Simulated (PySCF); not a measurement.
Core-level calculation of GeBPH4O7

- system: GeBPH4O7
- method: delta-SCF UKS SCAN, pcX-2 on the ionised atom, pcseg-1 elsewhere, spin-free X2C (PySCF 2.14.0)

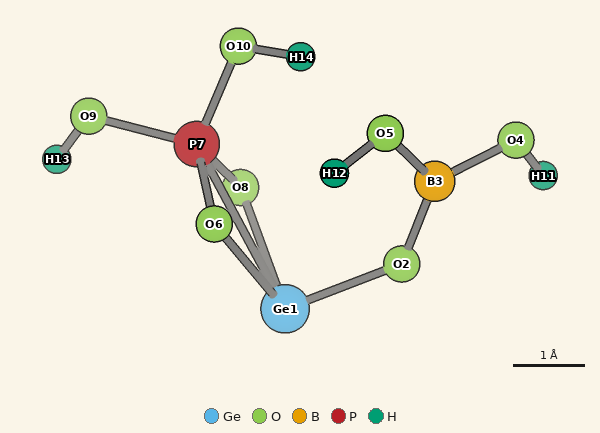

The structure as given in the input (ball-and-stick view, seen at a tilt; atoms are numbered from 1 in the order of the input). Sticks mark near contacts.

Input:
```
{"job": {"kind": "xps", "holes": 5}, "charge": 0, "multiplicity": 1}
Ge    -0.403367    -1.984298    -0.673600
O      1.306390    -1.447253    -0.383809
B      1.876535    -0.330106     0.153501
O      3.004959     0.222139    -0.354601
O      1.310909     0.323460     1.239200
O     -1.206220    -0.818533     0.867332
P     -1.497118     0.372903    -0.092411
O     -1.033484    -0.199062    -1.456960
O     -3.013703     0.843901    -0.136262
O     -0.801120     1.702873     0.378186
H      3.292910    -0.255738    -1.138344
H      0.600262    -0.222789     1.611537
H     -3.549936     0.286210    -0.714552
H      0.107636     1.492868     0.716099
```

The first line tells a small driver script what to run in PySCF; the rest is the geometry in Å.

Machine: 1 CPU thread, shared host.

Launch command:
```bash
OMP_NUM_THREADS=1 python <driver script> task.json out
```

What the program printed:
```
ground state, core basis on atom 1 (O), 208 functions
  cycle   1  E = -2989.84033614  |g| = 1.62e+00
  cycle   2  E = -2988.42029187  |g| = 3.06e+00
  cycle   3  E = -2990.25394441  |g| = 5.52e-01
  cycle   4  E = -2990.31046532  |g| = 1.84e-01
  cycle   5  E = -2990.31575530  |g| = 6.83e-02
  cycle   6  E = -2990.31661933  |g| = 2.95e-02
  cycle   7  E = -2990.31675842  |g| = 1.21e-02
  cycle   8  E = -2990.31678031  |g| = 5.04e-03
  cycle   9  E = -2990.31678700  |g| = 1.87e-03
  cycle  10  E = -2990.31678747  |g| = 5.72e-04
[... 77 cycles left out ...]
  cycle   3  E = -2970.33772045  |g| = 7.23e-01
  cycle   4  E = -2970.41694058  |g| = 5.58e-01
  cycle   5  E = -2970.53020837  |g| = 1.47e-01
  cycle   6  E = -2970.53677987  |g| = 7.17e-02
  cycle   7  E = -2970.53861718  |g| = 1.46e-02
  cycle   8  E = -2970.53867488  |g| = 1.01e-02
  cycle   9  E = -2970.53871313  |g| = 2.68e-03
  cycle  10  E = -2970.53871715  |g| = 1.28e-03
  cycle  11  E = -2970.53871616  |g| = 5.91e-04
  cycle  12  E = -2970.53871513  |g| = 1.40e-04
  E(ion) = -2970.72439489 Eh   <S^2> = 0.7649   hole on atom = 1.000   binding energy = 538.115 eV
```

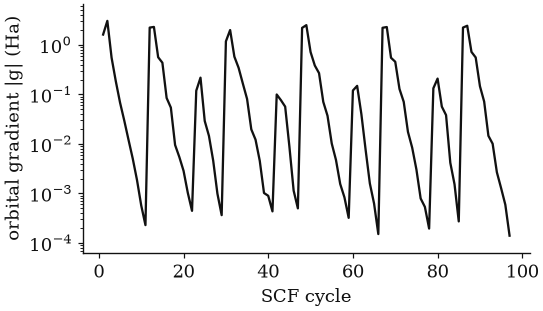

Convergence of the self-consistent field: orbital gradient |g| against the SCF cycle. All cycles printed in the log are drawn one after another.

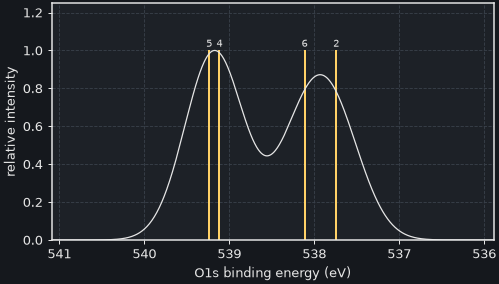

O1s binding energies by ΔSCF of the atoms computed, labelled by atom number, with a Gaussian envelope of 0.8 eV full width. They run from 537.74 eV (atom 2) to 539.24 eV (atom 5).

Results in brief:

| quantity | value |
| --- | --- |
| outcome | converged |
| wall time | 69 s |
| peak memory | 0.85 GiB |

Hardware: one thread of Arm Neoverse V1. The machine was shared with other jobs.
